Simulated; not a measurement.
**Is AlInMo in the AlB2 type a stable metal?**

The plan: relax AlInMo in the AlB2 type, check its phonons, and, if the lattice is stable, compute its Eliashberg function and ρ(T).

Calculated with an electronic-structure code; DFT PBE, scalar-relativistic, plane waves, PAW; PAW set soft_1.

The structure was built from a prototype and need not be the compound's stable phase.

**1. Set-up**

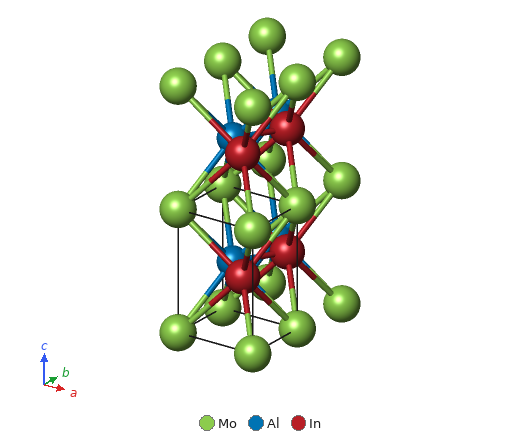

The cell as given, slightly off an axis (molybdenum green, aluminium blue, indium red). 1×2×2 cells are drawn. Some periodic images of atoms are drawn too.

**2. Relaxation**

Lattice constant and positions set the bands and the force constants, so the cell is relaxed first.

input.yaml

```yaml
crystal:
  lattice:
    - [4.00317, 0.0, 0.0]
    - [-2.00159, 3.46685, 0.0]
    - [0.0, 0.0, 4.20333]
  atoms:
    - { symbol: Mo, position: [0.0, 0.0, 0.0] }
    - { symbol: Al, position: [0.33333333, 0.66666667, 0.5] }
    - { symbol: In, position: [0.66666667, 0.33333333, 0.5] }
kpoints:
  mp_grid: { grid: [9, 9, 8] }
hamiltonian:
  xc: pbe
  pseudopotentials: { kind: paw, paw: { folder: soft_1 } }
scf:
  occupations: { method: gaussian, width: 0.1 }
output:
  forces: true
  stress: true
  eigenvalues: true
relax:
  adjacent_minimum: "off"
  f_tol: 0.005
  max_steps: 80
  cell: { stress_tol: 0.05 }
```

On the command line:

```console
dft run input.yaml --threads 4 --pin off --max-ram 12288MiB --backend cpu --events-out ev --progress --plain --runs-dir out
```

Numbers of over 12 decimals in the logs are rounded to 6 here.

What it wrote:

```text
Engine: dft, aarch64-unknown-linux-gnu
Pseudopotentials: kind: paw
Pseudopotential: Mo, paw, valence charge 14, recommended cutoff 420 eV (normal), soft_1/Mo.paw
Pseudopotential: Al, paw, valence charge 3, recommended cutoff 420 eV (normal), soft_1/Al.paw
Pseudopotential: In, paw, valence charge 13, recommended cutoff 420 eV (normal), soft_1/In.paw
Functional definition: PBE
  parameter kappa = 0.804
  parameter beta = 0.066725
  exchange = pbe_x(kappa = kappa, mu = beta*pi^2/3)
  correlation = pbe_c(beta = beta)
Crystal: 3 atoms, lattice volume = 58.335 Å³
Basis set: ecut = 420 eV, 1143 PW (Γ), exchange–correlation on 54×54×60 points (8 copies of the dense FFT grid, shifted against one another)
Bands: 19, of which v1, the nominal top of the filled ones, is band 15 counted from 1 (14 counted from 0)
Symmetry: 12 space group operations
Space group: P-6m2 (ITA 187), of the structure as read, at distance tolerance 3.9e-5 Å
k-points: 60 of 648 (time reversal used)
Non-local potential: Mo, projectors of the file, l = 0: 3, l = 1: 2, l = 2: 2, l = 3: 1
Non-local potential: Al, projectors of the file, l = 0: 2, l = 1: 2, l = 2: 1
Non-local potential: In, projectors of the file, l = 0: 2, l = 1: 2, l = 2: 2, l = 3: 1
PAW form: soft (Blöchl's): semilocal exchange-correlation on the pseudo side does not see the compensation charge
PAW one-centre angular grid: Mo, 590 points (default); XC on 64 Gauss nodes
PAW one-centre angular grid: Al, 110 points (default); XC on 64 Gauss nodes
PAW one-centre angular grid: In, 590 points (default); XC on 64 Gauss nodes
Initial density: superposition of atomic densities (chi_scale 0.1, normalization cell, long waves kept (reshape's long-wave potential 0.00 eV rms))
Initial wavefunctions: pseudopotential atomic-orbital guess
Functional: x = pbe(κ = 0.804, μ = 0.219515), c = pbe(β = 0.066725)
SCF iter   1: F=—  HF=-11090.153398 eV  |F-HF|=—  |Δ(HF+E_count)|=         —  Δρ=1.08e-1  dr2=1.53e1  ethr=3.10e-3  ⟨swp⟩=5.8  Hψ=5608  notcnv=0
preconditioner: auto → Kerker (q_TF=auto, 2.442 Å⁻¹)  [metal: Δε(μ)=0.023 eV  Ē_g=11.435 eV  σ=0.100 eV  W_gap=0.13  n_scr=20 (ndim 8)  ℏωp=22.8 eV  f_vac=0.000  D(μ)=2.41/eV (n_scr^D=20)]
SCF iter   2: F=—  HF=-11087.431989 eV  |F-HF|=—  |Δ(HF+E_count)|=    2.72e0  Δρ=1.92e-2  dr2=2.07e-1  ethr=3.10e-3  ⟨swp⟩=3.0  Hψ=2923  notcnv=0
SCF iter   3: F=—  HF=-11087.425054 eV  |F-HF|=—  |Δ(HF+E_count)|=   6.94e-3  Δρ=1.11e-2  dr2=4.94e-2  ethr=6.91e-4  ⟨swp⟩=1.2  Hψ=1625  notcnv=0
SCF iter   4: F=—  HF=-11087.428115 eV  |F-HF|=—  |Δ(HF+E_count)|=   3.06e-3  Δρ=2.04e-3  dr2=3.17e-3  ethr=1.65e-4  ⟨swp⟩=2.0  Hψ=1344  notcnv=0
SCF iter   5: F=—  HF=-11087.427644 eV  |F-HF|=—  |Δ(HF+E_count)|=   4.71e-4  Δρ=7.46e-4  dr2=2.77e-4  ethr=1.06e-5  ⟨swp⟩=2.8  Hψ=1982  notcnv=0
SCF iter   6: F=—  HF=-11087.427605 eV  |F-HF|=—  |Δ(HF+E_count)|=   3.87e-5  Δρ=2.29e-4  dr2=3.12e-5  ethr=9.25e-7  ⟨swp⟩=2.1  Hψ=1548  notcnv=0
SCF iter   7: F=—  HF=-11087.427555 eV  |F-HF|=—  |Δ(HF+E_count)|=   5.01e-5  Δρ=7.78e-5  dr2=3.43e-6  ethr=1.04e-7  ⟨swp⟩=2.4  Hψ=2034  notcnv=0
SCF iter   8: F=—  HF=-11087.427555 eV  |F-HF|=—  |Δ(HF+E_count)|=   1.08e-8  Δρ=1.64e-5  dr2=2.59e-7  ethr=1.14e-8  ⟨swp⟩=2.6  Hψ=1796  notcnv=0
SCF iter   9: F=-11087.427555 eV  HF=-11087.427555 eV  |F-HF|=5.32e-9  |Δ(HF+E_count)|=   3.79e-9  Δρ=3.25e-6  dr2=9.40e-9  ethr=3.33e-10  ⟨swp⟩=4.1  Hψ=3682  notcnv=0
SCF 1 converged in 9 iterations: F = -11087.427555 eV  dr2 = 9.40e-9
  greatest PAW one-centre occupation: 0.998 electrons in one spin orbital (limit 2), on the Mo atom at site 0 (counted from 0), in its partial waves of l = 0
relax step   1: F+E_penalty+E_count = -11087.42755516 eV  Δ(F+E_penalty+E_count) = +0.000e0 eV  max|allowed force component| = 1.172e-16 eV/Å  Δτ_max = 0.0000 Å  P = +5.772 GPa  Ω = 58.335 Å³  (9 SCF iters, dr2 threshold 1.00e-7 eV, accepted)
Crystal: 3 atoms, lattice volume = 58.632 Å³
Basis set: ecut = 420 eV, 1141 PW (Γ), exchange–correlation on 54×54×60 points (8 copies of the dense FFT grid, shifted against one another)
Initial density: handed on by an earlier stage of this run
Initial wavefunctions: those handed on with the density
iter 1 solved again at ethr=5.61e-4 eV; its pass at ethr=3.10e-3 eV (dr2=1.68e-1 eV) is discarded
SCF iter   1: F=—  HF=-11088.174365 eV  |F-HF|=—  |Δ(HF+E_count)|=         —  Δρ=1.76e-2  dr2=1.67e-1  ethr=5.61e-4  ⟨swp⟩=1.0  Hψ=7283  notcnv=0
preconditioner: auto → Kerker (q_TF=auto, 2.440 Å⁻¹)  [metal: Δε(μ)=0.006 eV  Ē_g=10.340 eV  σ=0.100 eV  W_gap=0.03  n_scr=20 (ndim 8)  ℏωp=22.7 eV  f_vac=0.000  D(μ)=4.16/eV (n_scr^D=46)]
SCF iter   2: F=—  HF=-11088.146733 eV  |F-HF|=—  |Δ(HF+E_count)|=   2.76e-2  Δρ=4.14e-3  dr2=1.31e-2  ethr=5.57e-4  ⟨swp⟩=1.2  Hψ=1154  notcnv=0
SCF iter   3: F=—  HF=-11088.145344 eV  |F-HF|=—  |Δ(HF+E_count)|=   1.39e-3  Δρ=2.09e-3  dr2=3.98e-3  ethr=4.37e-5  ⟨swp⟩=1.0  Hψ=1141  notcnv=0
SCF iter   4: F=—  HF=-11088.144804 eV  |F-HF|=—  |Δ(HF+E_count)|=   5.40e-4  Δρ=3.45e-4  dr2=8.81e-5  ethr=1.33e-5  ⟨swp⟩=2.1  Hψ=1365  notcnv=0
SCF iter   5: F=—  HF=-11088.144763 eV  |F-HF|=—  |Δ(HF+E_count)|=   4.09e-5  Δρ=8.55e-5  dr2=4.15e-6  ethr=2.94e-7  ⟨swp⟩=2.1  Hψ=1496  notcnv=0
SCF iter   6: F=—  HF=-11088.144763 eV  |F-HF|=—  |Δ(HF+E_count)|=   2.40e-7  Δρ=2.31e-5  dr2=3.51e-7  ethr=1.00e-9  ⟨swp⟩=6.9  Hψ=5413  notcnv=0
SCF iter   7: F=-11088.144763 eV  HF=-11088.144763 eV  |F-HF|=1.02e-8  |Δ(HF+E_count)|=   8.56e-9  Δρ=5.97e-6  dr2=2.41e-8  ethr=1.00e-9  ⟨swp⟩=4.1  Hψ=3648  notcnv=0
SCF 2 converged in 7 iterations: F = -11088.144763 eV  dr2 = 2.41e-8
relax step   2: F+E_penalty+E_count = -11088.14476273 eV  Δ(F+E_penalty+E_count) = -7.172e-1 eV  max|allowed force component| = 5.705e-17 eV/Å  Δτ_max = 0.0000 Å  P = +1.333 GPa  Ω = 58.632 Å³  energy of the carried Pulay correction = -2.230e-5 eV  (7 SCF iters, dr2 threshold 3.00e-7 eV, accepted)
Crystal: 3 atoms, lattice volume = 57.641 Å³
Basis set: ecut = 420 eV, 1135 PW (Γ), exchange–correlation on 54×54×60 points (8 copies of the dense FFT grid, shifted against one another)
iter 1 solved again at ethr=2.09e-4 eV; its pass at ethr=3.10e-3 eV (dr2=6.27e-2 eV) is discarded
SCF iter   1: F=—  HF=-11088.749600 eV  |F-HF|=—  |Δ(HF+E_count)|=         —  Δρ=9.22e-3  dr2=6.21e-2  ethr=2.09e-4  ⟨swp⟩=1.0  Hψ=7002  notcnv=0
preconditioner: auto → Kerker (q_TF=auto, 2.447 Å⁻¹)  [metal: Δε(μ)=0.010 eV  Ē_g=10.406 eV  σ=0.100 eV  W_gap=0.06  n_scr=20 (ndim 8)  ℏωp=22.9 eV  f_vac=0.000  D(μ)=3.41/eV (n_scr^D=26)]
[...]
relax step   7: F+E_penalty+E_count = -11090.42499342 eV  Δ(F+E_penalty+E_count) = -3.847e-1 eV  max|allowed force component| = 5.358e-17 eV/Å  Δτ_max = 0.0000 Å  P = +3.010 GPa  Ω = 51.186 Å³  energy of the carried Pulay correction = +1.329e-3 eV  (6 SCF iters, dr2 threshold 3.00e-7 eV, accepted)
relax step   8: F+E_penalty+E_count = -11090.66153995 eV  Δ(F+E_penalty+E_count) = -2.365e-1 eV  max|allowed force component| = 5.050e-17 eV/Å  Δτ_max = 0.0000 Å  P = +4.589 GPa  Ω = 50.505 Å³  energy of the carried Pulay correction = +1.475e-3 eV  (6 SCF iters, dr2 threshold 3.00e-7 eV, accepted)
relax step   9: F+E_penalty+E_count = -11090.64649870 eV  Δ(F+E_penalty+E_count) = +1.504e-2 eV  max|allowed force component| = 3.816e-17 eV/Å  Δτ_max = 0.0000 Å  P = -5.196 GPa  Ω = 54.296 Å³  energy of the carried Pulay correction = +8.151e-4 eV  (6 SCF iters, dr2 threshold 3.00e-7 eV, rejected (line search))
relax step  10: F+E_penalty+E_count = -11090.68368844 eV  Δ(F+E_penalty+E_count) = -2.215e-2 eV  max|allowed force component| = 3.315e-17 eV/Å  Δτ_max = 0.0000 Å  P = +0.112 GPa  Ω = 52.068 Å³  energy of the carried Pulay correction = +1.198e-3 eV  (8 SCF iters, accepted)
relax step  11: F+E_penalty+E_count = -11090.68374026 eV  Δ(F+E_penalty+E_count) = -5.182e-5 eV  max|allowed force component| = 4.202e-17 eV/Å  Δτ_max = 0.0000 Å  P = +0.008 GPa  Ω = 52.104 Å³  energy of the carried Pulay correction = +1.192e-3 eV  (6 SCF iters, dr2 threshold 2.87e-7 eV, accepted)
relax step  12: F+E_penalty+E_count = -11090.68374506 eV  Δ(F+E_penalty+E_count) = -4.796e-6 eV  max|allowed force component| = 1.812e-17 eV/Å  Δτ_max = 0.0000 Å  P = -0.000 GPa  Ω = 52.106 Å³  energy of the carried Pulay correction = +1.191e-3 eV  (6 SCF iters, dr2 threshold 1.61e-8 eV, accepted)
relax step  13: F+E_penalty+E_count = -11090.69420728 eV  Δ(F+E_penalty+E_count) = -1.046e-2 eV  max|allowed force component| = 2.352e-17 eV/Å  Δτ_max = 0.0000 Å  P = +0.362 GPa  Ω = 52.106 Å³  stress off target by 5.44e-1 GPa  SCF on the basis re-selected at this cell (its energy is not comparable with the rows above)  (6 SCF iters)
relax step  14: F+E_penalty+E_count = -11090.69450229 eV  Δ(F+E_penalty+E_count) = -2.950e-4 eV  max|allowed force component| = 4.395e-17 eV/Å  Δτ_max = 0.0000 Å  P = +0.023 GPa  Ω = 52.251 Å³  energy of the carried Pulay correction = -2.863e-5 eV  (6 SCF iters, dr2 threshold 3.00e-7 eV, accepted)
iter 1 solved again at ethr=2.61e-8 eV; its pass at ethr=3.10e-3 eV (dr2=7.82e-6 eV) is discarded
SCF iter   1: F=—  HF=-11090.694558 eV  |F-HF|=—  |Δ(HF+E_count)|=         —  Δρ=3.65e-5  dr2=1.65e-8  ethr=2.61e-8  ⟨swp⟩=4.1  Hψ=8741  notcnv=0
preconditioner: auto → none  [metal: Δε(μ)=0.048 eV  Ē_g=10.857 eV  σ=0.100 eV  W_gap=0.26  n_scr=8 (ndim 8)  ℏωp=24.1 eV  f_vac=0.000  D(μ)=2.05/eV (n_scr^D=8)]
SCF iter   2: F=—  HF=-11090.694534 eV  |F-HF|=—  |Δ(HF+E_count)|=   2.37e-5  Δρ=1.82e-5  dr2=4.35e-9  ethr=5.51e-11  ⟨swp⟩=2.0  Hψ=2003  notcnv=0
SCF iter   3: F=—  HF=-11090.694535 eV  |F-HF|=—  |Δ(HF+E_count)|=   4.05e-7  Δρ=2.35e-6  dr2=5.78e-10  ethr=1.45e-11  ⟨swp⟩=2.1  Hψ=1342  notcnv=0
SCF iter   4: F=—  HF=-11090.694535 eV  |F-HF|=—  |Δ(HF+E_count)|=   6.20e-9  Δρ=2.45e-7  dr2=4.81e-11  ethr=1.93e-12  ⟨swp⟩=2.2  Hψ=1680  notcnv=0
iter 5 did not close the SCF: its close was put off for the readings that it lacked (scf_convergence_deferred on its scf_iter line)
SCF iter   5: F=-11090.694535 eV  HF=-11090.694535 eV  |F-HF|=3.64e-12  |Δ(HF+E_count)|=  7.28e-12  Δρ=6.51e-8  dr2=1.76e-12  ethr=1.00e-12  ⟨swp⟩=1.0  Hψ=1140  notcnv=0
iter 6 did not close the SCF: its close was put off for the readings that it lacked (scf_convergence_deferred on its scf_iter line)
SCF iter   6: F=-11090.694535 eV  HF=-11090.694535 eV  |F-HF|=1.82e-12  |Δ(HF+E_count)|=  3.64e-12  Δρ=1.67e-8  dr2=1.67e-13  ethr=1.00e-12  ⟨swp⟩=1.0  Hψ=1140  notcnv=0
iter 7 did not close the SCF: its close was put off for the readings that it lacked (scf_convergence_deferred on its scf_iter line)
SCF iter   7: F=-11090.694535 eV  HF=-11090.694535 eV  |F-HF|=1.82e-12  |Δ(HF+E_count)|=  3.64e-12  Δρ=3.31e-9  dr2=2.68e-15  ethr=1.00e-12  ⟨swp⟩=1.0  Hψ=1140  notcnv=0
iter 8 did not close the SCF: its close was put off for the readings that it lacked (scf_convergence_deferred on its scf_iter line)
SCF iter   8: F=-11090.694535 eV  HF=-11090.694535 eV  |F-HF|=1.82e-12  |Δ(HF+E_count)|=  1.82e-12  Δρ=8.01e-10  dr2=1.94e-16  ethr=1.00e-12  ⟨swp⟩=1.0  Hψ=1140  notcnv=0
SCF iter   9: F=-11090.694535 eV  HF=-11090.694535 eV  |F-HF|=3.64e-12  |Δ(HF+E_count)|=  1.82e-12  Δρ=1.05e-10  dr2=4.90e-18  ethr=1.00e-12  ⟨swp⟩=1.9  Hψ=2655  notcnv=0
SCF 15 converged in 9 iterations: F = -11090.694535 eV  dr2 = 4.90e-18
relax step  15: F+E_penalty+E_count = -11090.69453461 eV  Δ(F+E_penalty+E_count) = -3.232e-5 eV  max|allowed force component| = 5.127e-17 eV/Å  Δτ_max = 0.0000 Å  P = +0.024 GPa  Ω = 52.251 Å³  stress off target by 3.77e-2 GPa  SCF on the basis re-selected at this cell (its energy is not comparable with the rows above)  (9 SCF iters)
basis re-selected at this cell: Δ(F+E_penalty+E_count) = -3.232e-5 eV, ΔP = +0.000 GPa vs the last step (what re-selecting the basis moved, of the pressure what is left beyond the Pulay correction that the steps carried, after the strain that the cell walked since its last selection, with what the two solves' SCF thresholds leave and, on support functions, any second-order correction that the steps lacked; it is no m [...]
SCF converged after 9 iterations
Free energy (F): -11090.694535 eV
Harris-Foulkes:  -11090.694535 eV  (|F-HF|=3.64e-12)
Internal energy: -11090.684294 eV  (E = F + TS)
E sigma→0 (E₀):  -11090.689414 eV
Entropy (-TS):   -0.010241 eV (-3.414 meV/atom)
Fermi energy:    14.305289 eV
--- Per-component energies (eV) ---
  E_band       = -92.613066
  E_kinetic    = 664.800797
  E_local      = -2151.369810  (includes V_loc(G=0)·N_el)
  E_nonlocal   = 486.552747
  E_hartree    = 843.964570
  E_xc         = -356.896980
  E_vxc        = -338.510949  (∫ρ·V_xc dr)
  E_paw        = -7891.690839  (= ΣΔE_a)
  E_vpaw       = -442.015166  (= ΣTr[D̂ρ^β])
  E_aug_tail   = 0.000175  (compensation charges beyond the density's cutoff)
  E_ewald      = -2686.044953
  E_smearing   = -0.010241  (= −TS)
  E_closure    = 0.000000  (closes the sum)
  Σ components = -11090.694535   (vs F -11090.694535, Δ=0.00e0)
--- Forces (eV/Å), atoms counted from 1 ---
  atom   1  Mo    -0.00000000    -0.00000000     0.00000000
  atom   2  Al    -0.00000000     0.00000000     0.00000000
  atom   3  In    -0.00000000    -0.00000000     0.00000000
  max |Σ_I F_I| component: 4.05e-17 eV/Å
--- Stress (GPa, compression-positive) ---
        0.037655       0.000000       0.000000
        0.000000       0.037655       0.000000
        0.000000       0.000000      -0.004757
  P = ⅓ Tr σ = 0.0235 GPa (0.235 kbar)
--- Band table (eV; the first three rows and the last of 60) ---
  k-point 0: bands = [... 11 lower, 10.4793, 11.4069, 12.7592, 15.1592, 15.1592, 15.8518, 15.8518, 18.0787]
  k-point 1: bands = [... 11 lower, 10.7737, 11.9085, 13.0199, 14.0623, 14.0623, 16.9738, 16.9738, 18.0051]
  k-point 2: bands = [... 11 lower, 11.5960, 12.7285, 12.8547, 12.8547, 13.8203, 16.8555, 17.6055, 17.6055]
  k-point 59: bands = [... 11 lower, 11.2207, 11.4920, 12.9557, 14.1158, 15.0758, 15.3804, 15.4313, 15.7922]
--- Relaxed structure (13 steps of the walk, 12 accepted, 2 SCFs on fresh bases) ---
  F+E_penalty+E_count = -11090.69453461 eV   max|allowed force component| = 5.127e-17 eV/Å   (the final SCF, on the basis selected at the relaxed cell)
  cell:  # Å, volume = 52.2506 Å³
    - [4.646496, 3.3506625059836956e-6, 0.0]
    - [-2.323251, 4.023982, 0.0]
    - [0.0, 0.0, 2.794533]
  atoms:
    - { symbol: Mo, position: [0, 0, 0.0] }
    - { symbol: Al, position: [0.333333, 0.666667, 0.500000] }
    - { symbol: In, position: [0.666667, 0.333333, 0.500000] }
```

Elapsed: 29 s, on 4 threads of Arm Neoverse V2, shared host; peak memory 0.45 GiB.

The steps of the relaxation:

| step | energy less that of the first step (eV) | largest force component (eV/Å) | pressure (GPa) | volume (Å³) |
| --- | --- | --- | --- | --- |
| 1 | 0.0000 | 0.0000 | 5.77 | 58.34 |
| 2 | -0.7172 | 0.0000 | 1.33 | 58.63 |
| 3 | -1.3106 | 0.0000 | -0.54 | 57.64 |
| 4 | -1.8160 | 0.0000 | -0.87 | 56.11 |
| 5 | -2.2315 | 0.0000 | -0.07 | 54.35 |
| 6 | -2.6127 | 0.0000 | 1.17 | 52.67 |
| 7 | -2.9974 | 0.0000 | 3.01 | 51.19 |
| 8 | -3.2340 | 0.0000 | 4.59 | 50.51 |
| 9 | -3.2189 | 0.0000 | -5.20 | 54.30 |
| 10 | -3.2561 | 0.0000 | 0.11 | 52.07 |
| 11 | -3.2562 | 0.0000 | 0.01 | 52.10 |
| 12 | -3.2562 | 0.0000 | 0.00 | 52.11 |
| 13* | -3.2667 | 0.0000 | 0.36 | 52.11 |
| 14 | -3.2669 | 0.0000 | 0.02 | 52.25 |
| 15* | -3.2670 | 0.0000 | 0.02 | 52.25 |

Relaxation steps marked * repeat the geometry before them on a plane-wave basis chosen anew for their cell, so energy and pressure can jump there. Relaxation step 9 was tried and not accepted.

The run keeps the 12 symmetry operations that it works with, so distortions that break them were not tested.

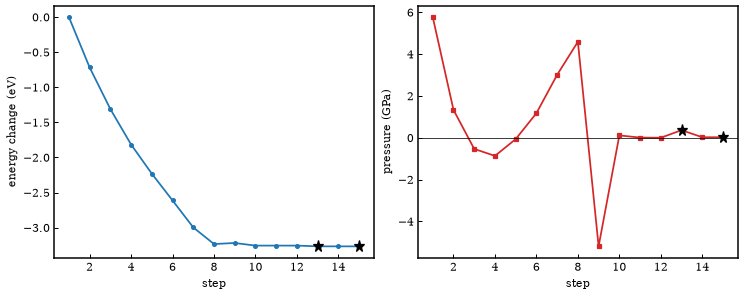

Energy and pressure along the relaxation. Stars mark steps on a basis chosen anew.

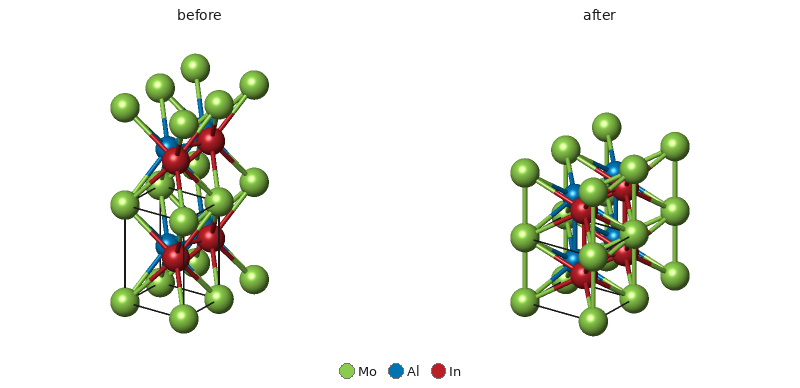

Before and after, at one scale.

| cell as run | before | after | change |
| --- | --- | --- | --- |
| a (Å) | 4.003 | 4.646 | +16.1 % |
| b (Å) | 4.003 | 4.646 | +16.1 % |
| c (Å) | 4.203 | 2.795 | -33.5 % |
| volume (Å³/atom) | 19.45 | 17.42 | -10.4 % |

Final coordinates:

```cif
data_structure
_symmetry_space_group_name_H-M 'P 1'
_symmetry_Int_Tables_number 1
_cell_length_a 4.6465
_cell_length_b 4.6465
_cell_length_c 2.7945
_cell_angle_alpha 90.000
_cell_angle_beta 90.000
_cell_angle_gamma 120.000
_cell_volume 52.25
loop_
_atom_site_label
_atom_site_type_symbol
_atom_site_fract_x
_atom_site_fract_y
_atom_site_fract_z
_atom_site_occupancy
Mo1 Mo 0.00000 0.00000 0.00000 1
Al2 Al 0.33333 0.66667 0.50000 1
In3 In 0.66667 0.33333 0.50000 1
```

Numbers from this step:

```yaml
pressure: 0.02352 GPa
volume_per_atom: 17.42 Å³/atom
metallic_on_mesh: yes
gap_on_the_k_mesh: 0 eV
```

The largest force is now zero by symmetry and the largest stress component 0.038 GPa.

**3. Relaxation**

The relaxation is repeated from the new cell as a check.

input.yaml, the sections that differ from step 2:

```yaml
crystal:
  lattice:
    - [4.6464956564, 3.3507e-06, 0.0]
    - [-2.3232507299, 4.0239816016, 0.0]
    - [0.0, 0.0, 2.7945328273]
  atoms:
    - { symbol: Mo, position: [0.0, 0.0, 0.0] }
    - { symbol: Al, position: [0.3333333333, 0.6666666667, 0.5] }
    - { symbol: In, position: [0.6666666667, 0.3333333333, 0.5] }
kpoints:
  mp_grid: { grid: [9, 9, 10] }
# hamiltonian, scf, output, relax: as in step 2
```

What it wrote:

```text
[the first part of the log is left out]
  E_vxc        = -338.463576  (∫ρ·V_xc dr)
  E_paw        = -7891.614236  (= ΣΔE_a)
  E_vpaw       = -441.898966  (= ΣTr[D̂ρ^β])
  E_aug_tail   = 0.000174  (compensation charges beyond the density's cutoff)
  E_ewald      = -2683.707028
  E_smearing   = -0.009917  (= −TS)
  E_closure    = -0.000000  (closes the sum)
  Σ components = -11090.677545   (vs F -11090.677545, Δ=0.00e0)
[...]
--- Stress (GPa, compression-positive) ---
       -0.004119       0.000000       0.000000
        0.000000      -0.004119       0.000000
        0.000000       0.000000       0.044489
  P = ⅓ Tr σ = 0.0121 GPa (0.121 kbar)
--- Band table (eV; the first three rows and the last of 72) ---
[...]
--- Relaxed structure (3 steps of the walk, 3 accepted, 1 SCFs on fresh bases) ---
[...]
cell:  # Å, volume = 52.3642 Å³
    - [4.652586, 3.3550388235545677e-6, 0.0]
    - [-2.326296, 4.029256, 0.0]
    - [0.0, 0.0, 2.793285]
  atoms:
    - { symbol: Mo, position: [0, 0, 0.0] }
    - { symbol: Al, position: [0.333333, 0.666667, 0.5] }
    - { symbol: In, position: [0.666667, 0.333333, 0.5] }
```

It took 8.9 s on 4 threads; peak memory 0.44 GiB.

Step by step:

| step | energy less that of the first step (eV) | largest force component (eV/Å) | pressure (GPa) | volume (Å³) |
| --- | --- | --- | --- | --- |
| 1 | 0.0000 | 0.0000 | 0.27 | 52.25 |
| 2 | 0.0000 | 0.0000 | -0.32 | 52.50 |
| 3 | -0.0001 | 0.0000 | 0.01 | 52.36 |
| 4 | -0.0001 | 0.0000 | 0.01 | 52.36 |

The log counts 1 steps on a newly chosen plane-wave basis, not all of them marked here; energy and pressure can jump at such steps.

| conventional cell, symmetrised | before | after | change |
| --- | --- | --- | --- |
| a (Å) | 4.646 | 4.653 | +0.1 % |
| b (Å) | 4.646 | 4.653 | +0.1 % |
| c (Å) | 2.795 | 2.793 | -0.0 % |
| volume (Å³/atom) | 17.42 | 17.45 | +0.2 % |

Final coordinates:

```xyz
3
Lattice="4.6526 0.0000 0.0000 -2.3263 4.0293 0.0000 0.0000 0.0000 2.7933" Properties=species:S:1:pos:R:3 pbc="T T T"
Mo    0.0000    0.0000    0.0000
Al    0.0000    2.6862    1.3966
In    2.3263    1.3431    1.3966
```

This step gave:

- pressure: 0.01208 GPa
- volume per atom: 17.45 Å³/atom

The largest force is now zero by symmetry and the largest stress component 0.044 GPa.

(Part 1 of 3 ends here.)

[Logs are printed without paths, hosts, clocks, repeated set-up lines and the standing remarks that a program may print on its own settings, such as how far it seeks lower states.]

[Hosts, paths, dates, database ids (printed as entryN), source tags and the programs' standing remarks are cut or masked in the printed files.]
